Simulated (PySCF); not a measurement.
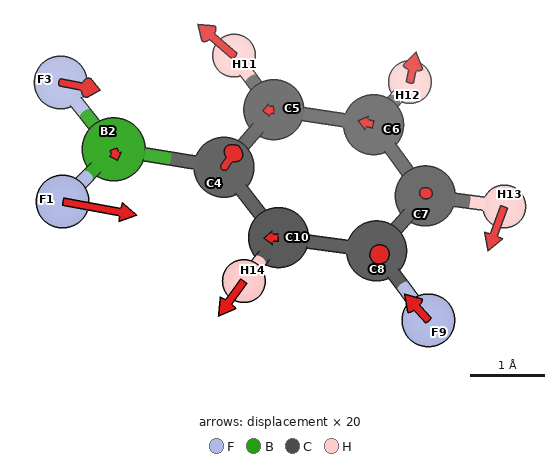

A relaxation of C₆H₄BF₃. The starting structure is drawn; red arrows show the displacements, 20 times their true length. The two geometries are superimposed by the best rigid fit.

The picture is a ball-and-stick view, seen from a free direction.

The start comes from GFN2-xTB. Its atoms were then displaced at random by about 0.01 Å.

Computed with PySCF 2.14.0, density-fitted response routines, PBE0-D3(BJ)/def2-SVP geometry optimisation, gas phase. 

Q: What did the optimiser do to the structure, and how much energy did it gain?

A: The largest move after the best rigid fit is that of F1, 0.052 Å. By element the largest moves are F 0.052 Å, H 0.039 Å, C 0.033 Å, B 0.009 Å. Near-neighbour distances that change, for instance: C8–F9 1.374 → 1.331 Å, C5–H11 1.059 → 1.092 Å, C10–H14 1.072 → 1.092 Å, F1–B2 1.342 → 1.321 Å. Among the angles between lasting bonds that change: F1–B2–F3 113.9° → 117.0°. Over 13 geometry steps the energy falls by 0.128 eV.

The PBE0-D3(BJ)/def2-SVP geometry optimisation behind this (14 atoms in its input) took 2.7 min (wall time) on one thread of Arm Neoverse V1, with a peak memory of 0.67 GiB. The host was shared with other jobs.
